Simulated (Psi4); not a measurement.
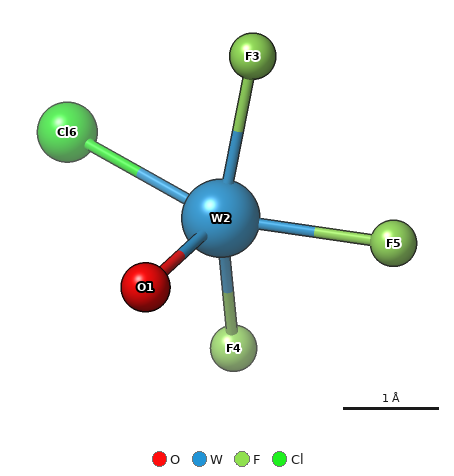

Fig. 1: The structure as given in the input (ball-and-stick view, seen at a tilt; atoms are numbered from 1 in the order of the input). Sticks mark near contacts. Bond lengths as drawn: Cl–W 2.27 Å, F–W 1.85 Å and O–W 1.67 Å.

Run report: WClOF3, energy and gradient calculation

- system: WClOF3
- method: PBE0/def2-SVPD, RKS, core potentials def2 (Psi4 1.11)

The geometry comes from this level: PBE0-D4/def2-TZVP.

## Input file (job.inp)
```
memory 1600 MB

molecule geom {
  0 1
  O     -0.310300    -1.609200     0.574400
  W      0.026800    -0.087600    -0.025500
  F      1.563800     0.388200     0.888900
  F     -1.292900     0.158600    -1.299200
  F      1.156400    -0.289700    -1.479000
  Cl    -1.101600     1.375800     1.294100
  symmetry c1
}

set {
  basis    def2-SVPD
  scf_type df
  guess    sapgau
}

e_tot, wfn = gradient('pbe0', return_wfn=True)
```

Hardware: 1 thread of AMD EPYC (Zen 5), 16 GiB of memory available, shared host.

Launch command:
```bash
psi4 -i job.inp -o job.out -n 1
```

## The program's output
```
Psi4 1.11 release

gradient() will perform analytic gradient computation.

   => Loading Basis Set <=

    Name: DEF2-SVPD
    Role: ORBITAL
    Keyword: BASIS

    !!!  WARNING: ECP capability is in beta. Please check occupations closely.  !!!

         ---------------------------------------------------------
                                   SCF
                              RKS Reference
                        1 Threads,   1525 MiB Core
         ---------------------------------------------------------

  ==> Geometry <==

    Molecular point group: c1
    Full point group: C1

    Geometry (in Angstrom), charge = 0, multiplicity = 1:

       Center              X                  Y                   Z               Mass
    ------------   -----------------  -----------------  -----------------  -----------------
         O           -0.271114607398    -1.647367662434     0.526932480010    15.994914619570
         W            0.065985392602    -0.125767662434    -0.072967519990   183.950930920000
         F            1.602985392602     0.350032337566     0.841432480010    18.998403162730
         F           -1.253714607398     0.120432337566    -1.346667519990    18.998403162730
         F            1.195585392602    -0.327867662434    -1.526467519990    18.998403162730
         CL          -1.062414607398     1.337632337566     1.246632480010    34.968852682000

  Running in c1 symmetry.

  Rotational constants: A =      0.08926  B =      0.05828  C =      0.04853 [cm^-1]
  Rotational constants: A =   2675.94480  B =   1747.19922  C =   1454.77365 [MHz]
  Nuclear repulsion =  385.883011209019912

  Charge       = 0
  Multiplicity = 1
  Electrons    = 66
  Nalpha       = 33
  Nbeta        = 33

  ==> Algorithm <==

  SCF Algorithm Type is DF.
  DIIS enabled.
  MOM disabled.
  Fractional occupation disabled.
  Guess Type is SAPGAU.
  Energy threshold   = 1.00e-08
  Density threshold  = 1.00e-08
  Integral threshold = 1.00e-12

  ==> Primary Basis <==

  Basis Set: DEF2-SVPD
    Blend: DEF2-SVPD
    Number of shells: 60
    Number of basis functions: 154
    Number of Cartesian functions: 169
    Spherical Harmonics?: true
    Max angular momentum: 3

  Core potential: DEF2-SVPD
    Number of shells: 4
    Number of ECP primitives: 10
    Number of ECP core electrons: 60
    Max angular momentum: 3

  ==> DFT Potential <==

   => LibXC <=

    Version 7.1.2

   => Composite Functional: PBE0 <=

    PBE0 Hyb-GGA Exchange-Correlation Functional

    Deriv               =              1
    GGA                 =           TRUE
    Meta                =          FALSE

    Exchange Hybrid     =           TRUE
    MP2 Hybrid          =          FALSE

   => Exchange Functionals <=

    0.7500   Perdew, Burke & Ernzerhof

   => Exact (HF) Exchange <=

    0.2500               HF

   => Correlation Functionals <=

    1.0000   Perdew, Burke & Ernzerhof

   => LibXC Density Thresholds  <==

    XC_HYB_GGA_XC_PBEH:  1.00E-15

   => Molecular Quadrature <=

    Radial Scheme          =       TREUTLER
    Pruning Scheme         =           NONE
    Nuclear Scheme         =       TREUTLER

    Blocking Scheme        =         OCTREE
    BS radius alpha        =              1
    Pruning alpha          =              1
    Radial Points          =             75
    Spherical Points       =            302
    Total Points           =         130691
    Total Blocks           =           1060
    Max Points             =            256
    Max Functions          =            150
    Weights Tolerance      =       1.00E-15

   => Loading Basis Set <=

    Name: (DEF2-SVPD AUX)
    Role: JKFIT
    Keyword: DF_BASIS_SCF

   => Loading Basis Set <=

    Name: SAP_HELFEM_LARGE
    Role: ORBITAL
    Keyword: SAPGAU_BASIS

  ==> Integral Setup <==

  DFHelper Memory: AOs need 0.125 GiB; user supplied 0.650 GiB.
  SCF_SUBTYPE=INCORE selected. In-core MEM_DF algorithm will be used.
  Using in-core AOs.

  ==> MemDFJK: Density-Fitted J/K Matrices <==

    J tasked:                   Yes
    K tasked:                   Yes
    wK tasked:                   No
    Memory [MiB]:               665
    Algorithm:                 Core
    Schwarz Cutoff:           1E-12
    Mask sparsity (%):       1.7119
    Fitting Condition:        1E-10

   => Auxiliary Basis Set <=

  Basis Set: (DEF2-SVPD AUX)
    Blend: DEF2-UNIVERSAL-JKFIT
    Number of shells: 183
    Number of basis functions: 663
    Number of Cartesian functions: 868
    Spherical Harmonics?: true
    Max angular momentum: 6

  Cached 100.0% of DFT collocation blocks in 0.468 [GiB].

  Minimum eigenvalue in the overlap matrix is 9.3573659041E-04.
  Reciprocal condition number of the overlap matrix is 1.2125974446E-04.
    Using symmetric orthogonalization.

  ==> Pre-Iterations <==

   -------------------------------------------------------
    Irrep   Nso     Nmo     Nalpha   Nbeta   Ndocc  Nsocc
   -------------------------------------------------------
     A        154     154      33      33      33       0
   -------------------------------------------------------
    Total     154     154      33      33      33       0
   -------------------------------------------------------

  ==> Iterations <==

                           Total Energy        Delta E     RMS |[F,P]|

   @DF-RKS iter   1:  -684.60391171337528   -6.84604e+02   2.59816e-02 DIIS/ADIIS
   @DF-RKS iter   2:  -853.28402077303861   -1.68680e+02   4.91319e-02 DIIS/ADIIS
   @DF-RKS iter   3:  -877.02071990080481   -2.37367e+01   3.65820e-02 DIIS/ADIIS
   @DF-RKS iter   4:  -871.18412875463252    5.83659e+00   4.18278e-02 DIIS/ADIIS
   @DF-RKS iter   5:  -887.24605877658894   -1.60619e+01   2.90178e-02 DIIS/ADIIS
   @DF-RKS iter   6:  -880.62621005783228    6.61985e+00   3.52603e-02 DIIS/ADIIS
   @DF-RKS iter   7:  -886.67639059835324   -6.05018e+00   3.37074e-02 DIIS/ADIIS
   @DF-RKS iter   8:  -887.02410311534743   -3.47713e-01   3.06452e-02 DIIS/ADIIS
   @DF-RKS iter   9:  -885.13002390507529    1.89408e+00   3.19709e-02 DIIS/ADIIS
   @DF-RKS iter  10:  -886.20122206700421   -1.07120e+00   3.10304e-02 DIIS/ADIIS
   @DF-RKS iter  11:  -885.67694185110815    5.24280e-01   3.14651e-02 DIIS/ADIIS
   @DF-RKS iter  12:  -818.42998614205749    6.72470e+01   5.67655e-02 DIIS/ADIIS
   @DF-RKS iter  13:  -899.35622737072970   -8.09262e+01   1.31415e-02 DIIS/ADIIS
   @DF-RKS iter  14:  -899.38031351114989   -2.40861e-02   1.50462e-02 DIIS/ADIIS
   @DF-RKS iter  15:  -901.24211478761538   -1.86180e+00   3.23684e-03 DIIS/ADIIS
   @DF-RKS iter  16:  -901.33603323146997   -9.39184e-02   1.65912e-03 DIIS/ADIIS
   @DF-RKS iter  17:  -901.35617389312085   -2.01407e-02   5.92783e-04 DIIS/ADIIS
   @DF-RKS iter  18:  -901.36031443707407   -4.14054e-03   2.27501e-04 DIIS/ADIIS
   @DF-RKS iter  19:  -901.36071060254289   -3.96165e-04   6.46737e-05 DIIS
   @DF-RKS iter  20:  -901.36074638940636   -3.57869e-05   1.61509e-05 DIIS
   @DF-RKS iter  21:  -901.36075003093652   -3.64153e-06   1.67250e-06 DIIS
   @DF-RKS iter  22:  -901.36075006418093   -3.32444e-08   4.31947e-07 DIIS
   @DF-RKS iter  23:  -901.36075006664657   -2.46564e-09   1.57380e-07 DIIS
   @DF-RKS iter  24:  -901.36075006680574   -1.59162e-10   1.01773e-07 DIIS
   @DF-RKS iter  25:  -901.36075006689452   -8.87894e-11   2.32257e-08 DIIS
   @DF-RKS iter  26:  -901.36075006689964   -5.11591e-12   7.22390e-09 DIIS
  Energy and wave function converged.

  ==> Post-Iterations <==

   Electrons on quadrature grid:
      Ntotal   =   66.0000570458 ; deviation = 5.705e-05

    Orbital Energies [Eh]
    ---------------------

    Doubly Occupied:

       1A   -101.732094     2A    -24.822522     3A    -24.822159
       4A    -24.822111     5A    -19.315956     6A     -9.580473
       7A     -7.318329     8A     -7.314035     9A     -7.313944
      10A     -3.198815    11A     -1.846214    12A     -1.839786
      13A     -1.832780    14A     -1.235450    15A     -1.217825
      16A     -1.201313    17A     -1.013549    18A     -0.879405
      19A     -0.582795    20A     -0.559950    21A     -0.556085
      22A     -0.548685    23A     -0.536507    24A     -0.506255
      25A     -0.488312    26A     -0.485770    27A     -0.468500
      28A     -0.462394    29A     -0.454362    30A     -0.433549
      31A     -0.427924    32A     -0.384660    33A     -0.381122

    Virtual:

      34A     -0.167988    35A     -0.111060    36A     -0.101507
      37A     -0.053917    38A     -0.014011    39A      0.005686
      40A      0.036522    41A      0.043878    42A      0.049988
      43A      0.092413    44A      0.101034    45A      0.102131
      46A      0.122417    47A      0.127848    48A      0.133482
      49A      0.152096    50A      0.168722    51A      0.187085
      52A      0.190717    53A      0.191337    54A      0.204519
      55A      0.208190    56A      0.229023    57A      0.237639
      58A      0.240902    59A      0.251558    60A      0.268393
      61A      0.273077    62A      0.273305    63A      0.301531
      64A      0.310615    65A      0.325093    66A      0.341903
      67A      0.348489    68A      0.356246    69A      0.398508
      70A      0.406665    71A      0.419819    72A      0.426042
      73A      0.445430    74A      0.479931    75A      0.483735
      76A      0.499301    77A      0.538365    78A      0.565567
      79A      0.581220    80A      0.607375    81A      0.631704
      82A      0.667106    83A      0.670350    84A      0.685783
      85A      0.699896    86A      0.741416    87A      0.754299
      88A      0.764903    89A      0.780430    90A      0.780839
      91A      0.817047    92A      0.823156    93A      0.833998
      94A      0.848790    95A      0.881438    96A      0.881831
      97A      0.906922    98A      0.941818    99A      0.942117
     100A      0.968652   101A      0.976240   102A      1.006778
     103A      1.065921   104A      1.092928   105A      1.105539
     106A      1.179508   107A      1.212792   108A      1.222198
     109A      1.235781   110A      1.250847   111A      1.266802
     112A      1.380482   113A      1.383619   114A      1.423078
     115A      1.452875   116A      1.483230   117A      1.502881
     118A      1.609946   119A      1.626020   120A      1.645830
     121A      1.664727   122A      1.686316   123A      1.688905
     124A      1.733816   125A      1.761772   126A      1.779686
     127A      1.840810   128A      1.887166   129A      1.991101
     130A      2.150466   131A      2.414331   132A      2.633674
     133A      2.767903   134A      2.803212   135A      2.918792
     136A      2.946250   137A      3.279678   138A      3.282830
     139A      3.304458   140A      3.317034   141A      3.322074
     142A      3.339691   143A      3.345876   144A      3.369039
     145A      3.377110   146A      3.389280   147A      3.393535
     148A      3.404078   149A      3.424901   150A      3.503116
     151A      3.624625   152A      3.991312   153A     68.589233
     154A    576.490595

    Final Occupation by Irrep:
              A
    DOCC [    33 ]
    NA   [    33 ]
    NB   [    33 ]

  @DF-RKS Final Energy:  -901.36075006689964

   => Energetics <=

    Nuclear Repulsion Energy =            385.8830112090199123
    One-Electron Energy =               -2036.8828958360545585
    Two-Electron Energy =                 806.6712575653792783
    DFT Exchange-Correlation Energy =     -57.0321230052443724
    Empirical Dispersion Energy =           0.0000000000000000
    VV10 Nonlocal Energy =                  0.0000000000000000
    Total Energy =                       -901.3607500668996408

Computation Completed

Properties will be evaluated at   0.000000,   0.000000,   0.000000 [a0]

Properties computed using the SCF density matrix

 Multipole Moments:

 ------------------------------------------------------------------------------------
     Multipole            Electronic (a.u.)      Nuclear  (a.u.)        Total (a.u.)
 ------------------------------------------------------------------------------------

 L = 1.  Multiply by 2.5417464519 to convert [e a0] to [Debye]
 Dipole X            :         10.1148983          -10.2091775           -0.0942792
 Dipole Y            :        -16.9238432           17.1652031            0.2413599
 Dipole Z            :        -11.4325873           11.5298686            0.0972813
 Magnitude           :                                                    0.2767794

 ------------------------------------------------------------------------------------

	total time  =         16 seconds =       0.27 minutes

         ------------------------------------------------------------
                                   SCF GRAD
         ------------------------------------------------------------

  ==> Geometry <==

    Molecular point group: c1
    Full point group: C1

    Geometry (in Angstrom), charge = 0, multiplicity = 1:

       Center              X                  Y                   Z               Mass
    ------------   -----------------  -----------------  -----------------  -----------------
         O           -0.271114607398    -1.647367662434     0.526932480010    15.994914619570
         W            0.065985392602    -0.125767662434    -0.072967519990   183.950930920000
         F            1.602985392602     0.350032337566     0.841432480010    18.998403162730
         F           -1.253714607398     0.120432337566    -1.346667519990    18.998403162730
         F            1.195585392602    -0.327867662434    -1.526467519990    18.998403162730
         CL          -1.062414607398     1.337632337566     1.246632480010    34.968852682000

  Nuclear repulsion =  385.883011209019912

  ==> Basis Set <==

  Basis Set: DEF2-SVPD
    Blend: DEF2-SVPD
    Number of shells: 60
    Number of basis functions: 154
    Number of Cartesian functions: 169
    Spherical Harmonics?: true
    Max angular momentum: 3

  Core potential: DEF2-SVPD
    Number of shells: 4
    Number of ECP primitives: 10
    Number of ECP core electrons: 60
    Max angular momentum: 3

  ==> DFJKGrad: Density-Fitted SCF Gradients <==

    Gradient:                    1
    J tasked:                  Yes
    K tasked:                  Yes
    wK tasked:                  No
    Integrals threads:           1
    Memory [MiB]:             1144
    Schwarz Cutoff:          1E-12
    Fitting Condition:       1E-10

   => Auxiliary Basis Set <=

  Basis Set: (DEF2-SVPD AUX)
    Blend: DEF2-UNIVERSAL-JKFIT
    Number of shells: 183
    Number of basis functions: 663
    Number of Cartesian functions: 868
    Spherical Harmonics?: true
    Max angular momentum: 6

  ==> DFT Potential <==

   => LibXC <=

    Version 7.1.2

   => Composite Functional: PBE0 <=

    PBE0 Hyb-GGA Exchange-Correlation Functional

    Deriv               =              1
    GGA                 =           TRUE
    Meta                =          FALSE

    Exchange Hybrid     =           TRUE
    MP2 Hybrid          =          FALSE

   => Exchange Functionals <=

    0.7500   Perdew, Burke & Ernzerhof

   => Exact (HF) Exchange <=

    0.2500               HF

   => Correlation Functionals <=

    1.0000   Perdew, Burke & Ernzerhof

   => LibXC Density Thresholds  <==

    XC_HYB_GGA_XC_PBEH:  1.00E-15

   => Molecular Quadrature <=

    Radial Scheme          =       TREUTLER
    Pruning Scheme         =           NONE
    Nuclear Scheme         =       TREUTLER

    Blocking Scheme        =         OCTREE
    BS radius alpha        =              1
    Pruning alpha          =              1
    Radial Points          =             75
    Spherical Points       =            302
    Total Points           =         130691
    Total Blocks           =           1060
    Max Points             =            256
    Max Functions          =            150
    Weights Tolerance      =       1.00E-15

  -Total Gradient:
     Atom            X                  Y                   Z
    ------   -----------------  -----------------  -----------------
       1        0.000736996904     0.003488885399    -0.001316875140
       2        0.001840860431     0.001590055685    -0.002670566436
       3       -0.006555551160    -0.002058980033    -0.004086173640
       4        0.005850836396    -0.001064887996     0.005425607303
       5       -0.004917926940     0.001526714149     0.006261978811
       6        0.002908022358    -0.003341737244    -0.003449568716

	total time  =          3 seconds =       0.05 minutes

    Psi4 run time: 0:00:18.96
```

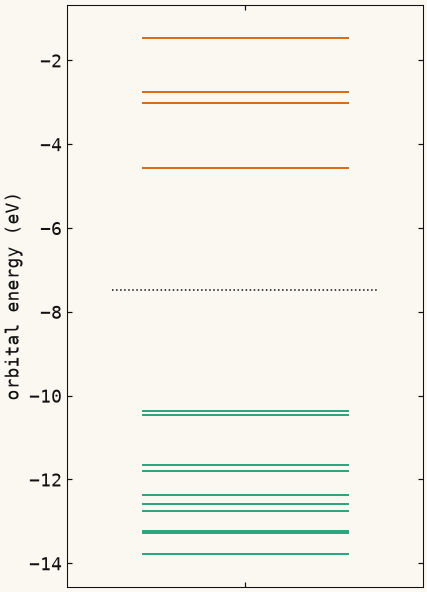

Fig. 2: Orbital energies near the frontier; the dotted line parts filled from empty levels, and levels within 0.02 eV of each other stand side by side. Highest filled −10.37 eV, lowest empty −4.57 eV, 5.80 eV apart.

## Summary

- outcome: converged
- total energy: −901.360750 hartree
- basis functions: 154
- largest force: 0.417 eV/Å
- HOMO: −10.37 eV
- LUMO: −4.57 eV
- dipole moment: 0.70 D
- wall time: 20 s
- peak memory: 0.94 GiB
